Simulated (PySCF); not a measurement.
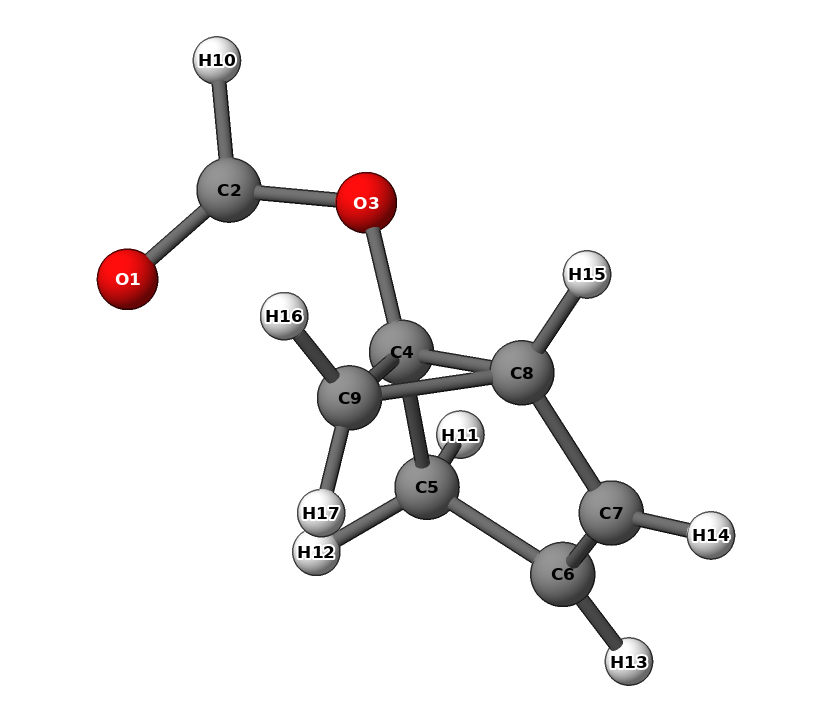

The questions are on isotropic NMR shieldings of the H atoms. Geometry: a frame of a GFN2-xTB molecular-dynamics simulation, not a minimum. Properties computed with GIAO PBE0/pcSseg-1 NMR shielding, non-relativistic, gas phase (PySCF 2.14.0).

List the isotropic NMR shieldings of the H atoms.

| atom | σ (ppm) |
| --- | --- |
| H10 | 22.99 |
| H11 | 29.57 |
| H12 | 27.64 |
| H13 | 25.66 |
| H14 | 25.81 |
| H15 | 28.31 |
| H16 | 29.72 |
| H17 | 32.24 |

Cost: the PBE0/pcSseg-1 NMR shielding run behind this (17 atoms in its input) took 75 s (wall time) on one thread (processor not recorded).
